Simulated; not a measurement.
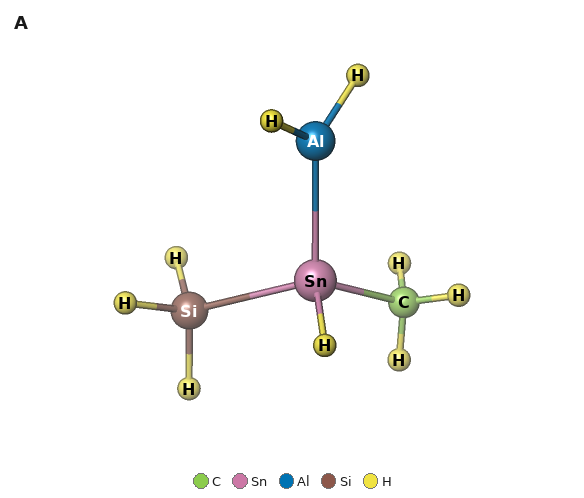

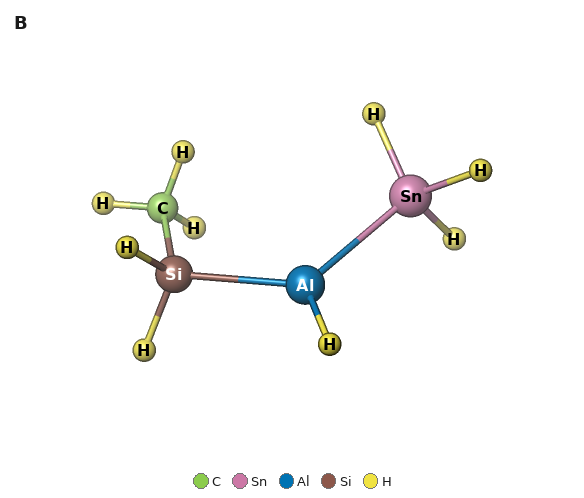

Depth is shown by fading: the farther an atom, the more it takes the colour of the background. Computed geometry: PBE0-D4/def2-TZVP optimisation. No frequency run is at hand to confirm it as a minimum.

Can A be turned into B by a rotation alone?

Answer. No. They are constitutional isomers of CH9AlSiSn: A is [CH3][Sn@@H]([AlH2])[SiH3], B is C[SiH2][AlH][SnH3]

Run times: of two timed runs behind this (PBE0-D4/def2-TZVP relaxation), the shorter took 50 s of wall time and the longer 1.8 min, on 4 threads of Arm Neoverse V1 or Intel Xeon Platinum 8488C. Shared hosts; development build.
